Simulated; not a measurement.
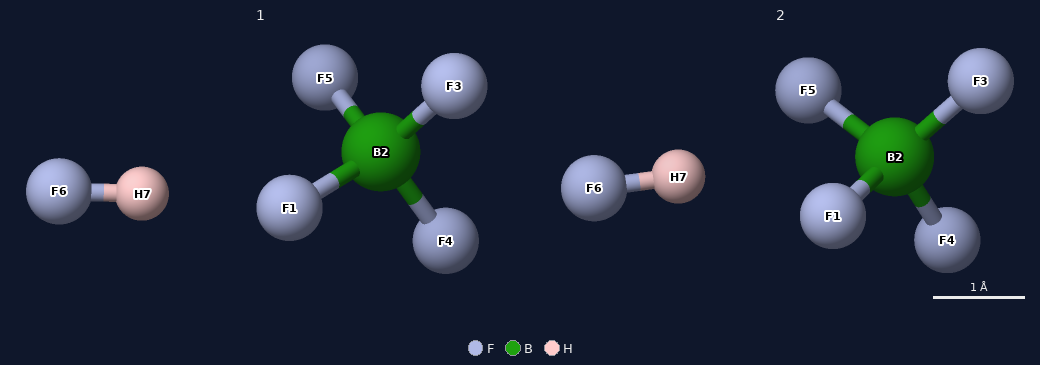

Two geometries of BHF5 (charge −1), drawn at one scale. One is the start of a relaxation, the other its converged end. Style: ball-and-stick. Shown from a free direction.

These are results of RHF/def2-SVP, not measurements. Settings: no spin polarisation; force threshold 0.02 eV/Å; at most 40 steps.

Question: Which one is relaxed?

Answer: Structure 1 is the relaxed one. The run prepares the start of a later molecular dynamics calculation, from a guessed geometry. The energy falls by 0.108 eV in 9 accepted moves (10 points after the start). Largest force component: 1.9 eV/Å at the start, 0.012 eV/Å at the end. The line search rejected the trial step at point 2 of the run, counted from 0. The largest move after the best rigid fit is that of F5, 0.55 Å. By element the largest moves are F 0.55 Å, H 0.41 Å, B 0.16 Å. Near-neighbour distances that change, for instance: F1–B2 1.396 → 1.427 Å, F6–H7 0.945 → 0.920 Å, B2–F5 1.399 → 1.382 Å. Cost: 13 s on 1 thread of Arm Neoverse V2, on a shared host, peak memory 0.16 GiB.

Limits of the set-up: the basis has no diffuse functions, which an anion needs.
